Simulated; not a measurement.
# Layer-resolved density of states of TiSi₂N₄ monolayer

The density of states of TiSi₂N₄ monolayer, projected onto the atoms of each layer (PBE-D3(BJ), 18 × 18 k-points in the plane). Symbols along the top name the layers, the dashed line is the valence edge. The brightest or darkest 1 % of values share one colour.

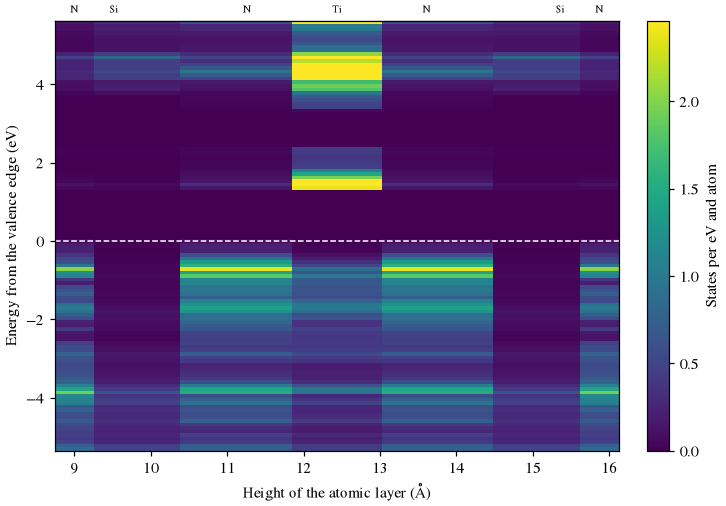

On this mesh of k-points the gap is 1.37 eV, and no layer has states in it. In the top 1 eV of the valence band the N layers at 11.3 and 13.6 Å have the most states per atom (0.99 per eV), in the lowest 1 eV of the conduction band the Ti layer at 12.4 Å (1.56). The sheet is a model: the run doesn't tell whether it can be made.

Unless a measurement is named, the values are calculated.

Run time: 22 s on 2 threads of Arm Neoverse V2, shared host (SCF, bands and DOS, PBE-D3(BJ), TiSi2N4, 7 atoms, k-mesh 18×18×1, cutoff 420 eV).
